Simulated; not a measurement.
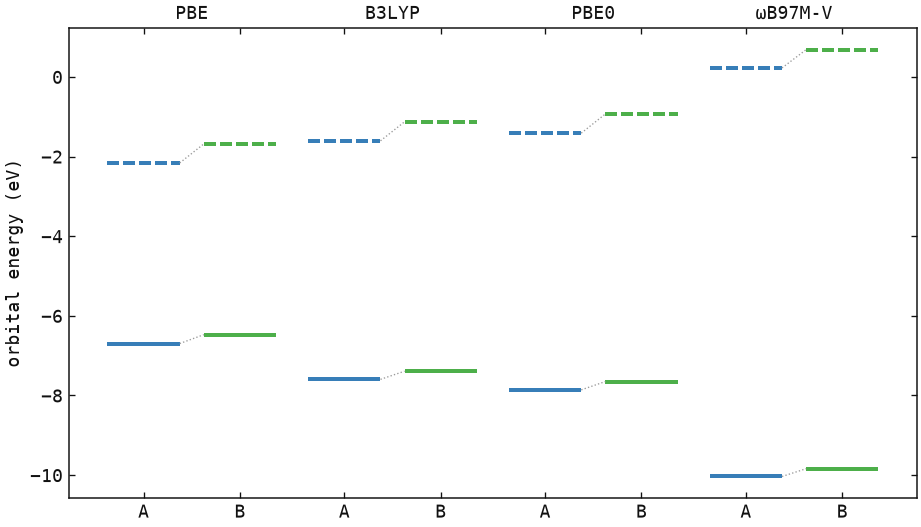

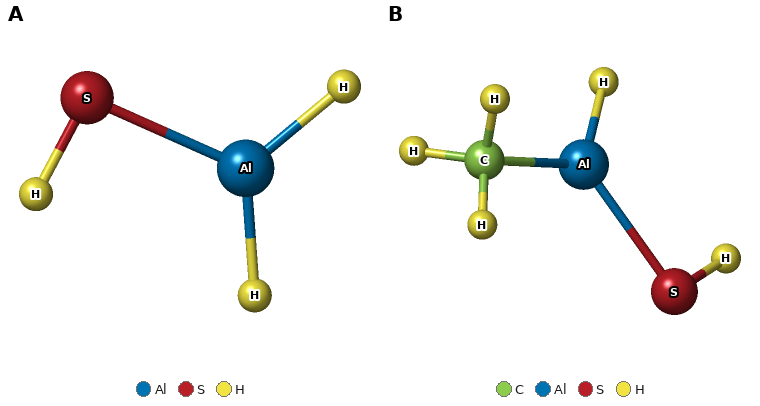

One change: A, AlH₃S (SMILES [AlH2][SH]), becomes B, CH₅AlS (SMILES [CH3][AlH][SH]). H on Al is replaced by CH₃. HOMO (solid) and LUMO (dashed) computed in def2-TZVPP at PBE0-D4/def2-TZVP geometries, both minima by their frequencies, gas phase. Empty levels above zero depend strongly on the basis.

Q: What does the change do to HOMO and LUMO?

A: PBE: the HOMO rises by 0.22 eV, the LUMO rises by 0.48 eV, and the separation goes from 4.54 to 4.79 eV. B3LYP: the HOMO rises by 0.20 eV, the LUMO rises by 0.48 eV, and the separation goes from 5.99 to 6.26 eV. PBE0: the HOMO rises by 0.21 eV, the LUMO rises by 0.48 eV, and the separation goes from 6.45 to 6.72 eV. ωB97M-V: the HOMO rises by 0.20 eV, the LUMO rises by 0.46 eV, and the separation goes from 10.26 to 10.52 eV.

Q: Do the functionals agree on the effect?

A: They agree on the direction for both levels; the HOMO shift lies between 0.20 and 0.22 eV and the LUMO shift between 0.46 and 0.48 eV, while the separations themselves differ by up to 5.7 eV between functionals.
